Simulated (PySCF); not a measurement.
## CH₉BOSi₂: a changed input and its effect

System: CH₉BOSi₂, SMILES BCO[SiH2][SiH3].
Method of run 1: TDDFT PBE0/def2-SVPD, vertical, gas phase, core orbitals frozen in the response (PySCF 2.14.0).

The geometry comes from this level: PBE0-D3(BJ)/def2-SVP. Text and figures count atoms from 1; the logs count them from 0 in places.

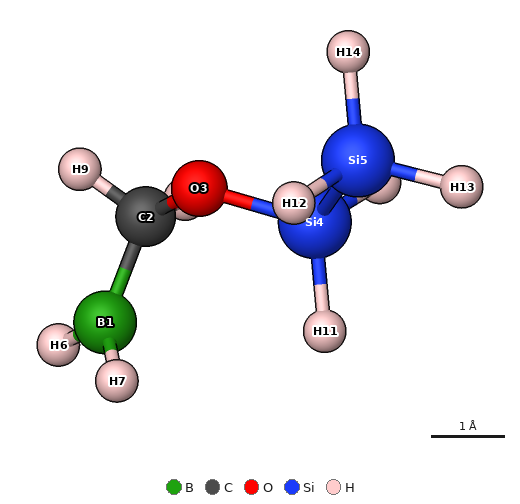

**Figure 1.** The input geometry (ball-and-stick view, seen at a tilt; atoms are numbered from 1 in the order of the input).

**Input, run 1**
```
{"job": {"kind": "uv", "xc": "PBE0", "basis": "def2-SVPD", "ip": true}, "charge": 0, "multiplicity": 1}
B     -2.661613     0.290106     0.173456
C     -1.570765     1.056859    -0.627128
O     -0.244567     1.031669    -0.151825
Si     0.764687    -0.286653    -0.325405
Si     2.754732     0.253405     0.777295
H     -3.797544     0.333954    -0.240836
H     -2.416836    -0.309592     1.193563
H     -1.632584     0.777338    -1.702937
H     -1.916715     2.114152    -0.629549
H      1.001316    -0.570307    -1.780900
H      0.137875    -1.520004     0.257052
H      2.492686     0.499326     2.228021
H      3.721260    -0.881893     0.647665
H      3.365974     1.477417     0.175418
```

The first line tells a small driver script what to run in PySCF; the rest is the geometry in Å.

Command:
```bash
OMP_NUM_THREADS=1 python <driver script> task.json out
```

Hardware: 1 CPU thread, shared host.

**Output (run 1)**
```
coarse grid: 12088 points
cycle   1  E = -721.6976781275  dE =  4.066e-02  |g| = 5.912e-01  |ddm| = 4.269e+00
cycle   2  E = -721.5500838607  dE =  1.476e-01  |g| = 1.046e+00  |ddm| = 1.892e+00
cycle   3  E = -721.7672589651  dE = -2.172e-01  |g| = 5.460e-02  |ddm| = 1.202e+00
cycle   4  E = -721.7679117779  dE = -6.528e-04  |g| = 1.537e-02  |ddm| = 1.026e-01
cycle   5  E = -721.7679849698  dE = -7.319e-05  |g| = 4.099e-03  |ddm| = 3.690e-02
cycle   6  E = -721.7679898341  dE = -4.864e-06  |g| = 7.978e-04  |ddm| = 7.332e-03
final grid: 105824 points
cycle   7  E = -721.8651935561  dE = -1.546e-05  |g| = 7.729e-03  |ddm| = 6.619e-02
cycle   8  E = -721.8651815758  dE =  1.198e-05  |g| = 1.119e-02  |ddm| = 1.832e-02
cycle   9  E = -721.8652055725  dE = -2.400e-05  |g| = 1.146e-03  |ddm| = 1.056e-02
cycle  10  E = -721.8652058910  dE = -3.185e-07  |g| = 9.421e-05  |ddm| = 1.354e-03
cycle  11  E = -721.8652058930  dE = -2.008e-09  |g| = 3.281e-05  |ddm| = 2.274e-04
cycle  12  E = -721.8652058934  dE = -3.693e-10  |g| = 6.509e-06  |ddm| = 7.478e-05
converged SCF energy = -721.8652058934

Static polarisability (au): isotropic 90.522, principal 78.284 81.650 111.632

Singlet excitations
state   eV       nm        f      main configurations
  1   4.8095    257.8   0.00126   H->L 0.97
  2   5.6994    217.5   0.01865   H-1->L 0.96
  3   6.1077    203.0   0.00289   H-4->L 0.86, H-5->L 0.09
  4   6.3269    196.0   0.00056   H->L+1 0.96
  5   6.4807    191.3   0.01159   H-2->L 0.92
  6   6.6781    185.7   0.01336   H-1->L+1 0.95
  7   6.9609    178.1   0.03015   H-3->L 0.78, H-6->L 0.14
  8   7.2977    169.9   0.02674   H->L+2 0.52, H->L+3 0.36
  9   7.3065    169.7   0.01007   H->L+3 0.52, H->L+2 0.42
 10   7.4061    167.4   0.00369   H->L+4 0.42, H-1->L+2 0.41

Triplet excitations (Tamm-Dancoff, eV): 4.3987 5.2733 5.5773 5.9247
Vertical ionisation energy (delta-SCF) = 9.8173 eV
Vertical electron affinity (delta-SCF) = -0.1932 eV
```

The input of run 2 differs as follows (lines with − go, lines with + come):
```diff
-"basis": "def2-SVPD"
-"ip": true
+"basis": "6-31G*"
```

Predict how the results change.

The total energy of run 2 is 146.2 kcal/mol lower, which measures the change of settings and not a stability. The HOMO goes from −7.88 to −7.61 eV. The LUMO goes from −1.57 to −1.22 eV. The dipole moment goes from 0.86 to 0.96 D. The lowest excitation goes from 4.81 to 4.85 eV. The strongest computed line goes from 6.96 to 7.20 eV (the strongest in each run, whichever transition that is). Diffuse functions give room to the loosely bound empty orbitals, which lowers the LUMO. The number of SCF iterations is the same. The basis functions go from 183 to 96.

**Output (run 2)**
```
coarse grid: 12088 points
cycle   1  E = -722.0778806093  dE =  7.195e-02  |g| = 6.101e-01  |ddm| = 3.105e+00
cycle   2  E = -721.9380937157  dE =  1.398e-01  |g| = 1.037e+00  |ddm| = 1.570e+00
cycle   3  E = -722.1526248556  dE = -2.145e-01  |g| = 4.989e-02  |ddm| = 1.102e+00
cycle   4  E = -722.1531615813  dE = -5.367e-04  |g| = 1.542e-02  |ddm| = 6.207e-02
cycle   5  E = -722.1532310469  dE = -6.947e-05  |g| = 4.267e-03  |ddm| = 2.027e-02
cycle   6  E = -722.1532356804  dE = -4.634e-06  |g| = 9.645e-04  |ddm| = 4.741e-03
final grid: 105824 points
cycle   7  E = -722.0981706719  dE = -8.457e-06  |g| = 7.329e-03  |ddm| = 1.395e-02
cycle   8  E = -722.0981622121  dE =  8.460e-06  |g| = 9.974e-03  |ddm| = 1.239e-02
cycle   9  E = -722.0981822267  dE = -2.001e-05  |g| = 1.009e-03  |ddm| = 7.294e-03
cycle  10  E = -722.0981824614  dE = -2.347e-07  |g| = 8.294e-05  |ddm| = 1.046e-03
cycle  11  E = -722.0981824630  dE = -1.627e-09  |g| = 2.530e-05  |ddm| = 1.037e-04
cycle  12  E = -722.0981824632  dE = -1.978e-10  |g| = 5.349e-06  |ddm| = 3.538e-05
converged SCF energy = -722.0981824632

Static polarisability (au): isotropic 74.768, principal 61.413 66.935 95.957

Singlet excitations
state   eV       nm        f      main configurations
  1   4.8540    255.4   0.00099   H->L 0.97
  2   5.8805    210.8   0.01959   H-1->L 0.93
  3   6.2776    197.5   0.00325   H-4->L 0.88
  4   6.3301    195.9   0.00082   H->L+1 0.95
  5   6.6276    187.1   0.01411   H-2->L 0.92
  6   6.8313    181.5   0.01223   H-1->L+1 0.96
  7   7.1977    172.3   0.02092   H-3->L 0.74, H-6->L 0.15
  8   7.5296    164.7   0.01142   H->L+2 0.72, H->L+3 0.23
  9   7.5556    164.1   0.00913   H->L+3 0.73, H->L+2 0.20
 10   7.8160    158.6   0.02072   H-1->L+2 0.89

Triplet excitations (Tamm-Dancoff, eV): 4.4277 5.4584 5.7378 6.0379
```

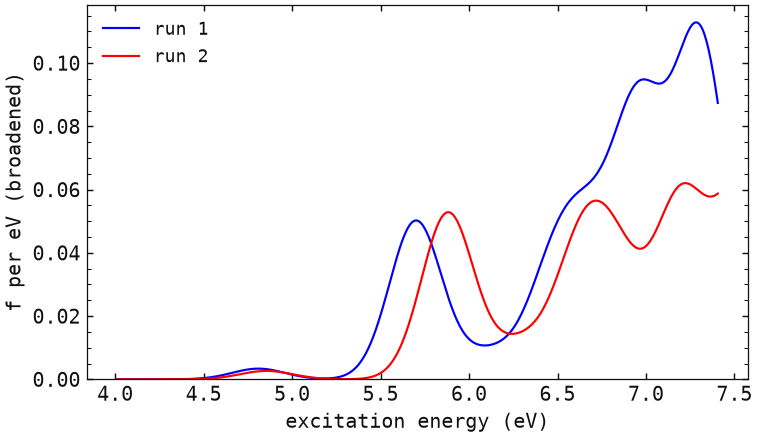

**Figure 2.** Absorption of the two runs from their computed states, each broadened by a Gaussian of 0.35 eV full width; the range ends where the shorter list of states ends.

**The two runs side by side**

```csv
quantity,run 1,run 2
outcome,converged,converged
total energy (hartree),−721.865206,−722.098182
HOMO (eV),−7.88,−7.61
LUMO (eV),−1.57,−1.22
dipole moment (D),0.86,0.96
lowest excitation (eV),4.81,4.85
SCF iterations,12,12
strongest computed line (eV),6.96,7.20
basis functions,183,96
wall time (shared host),1.9 min,10 s
```

Hardware for the timed runs behind this: one thread of Arm Neoverse V1. The machines were shared with other jobs.
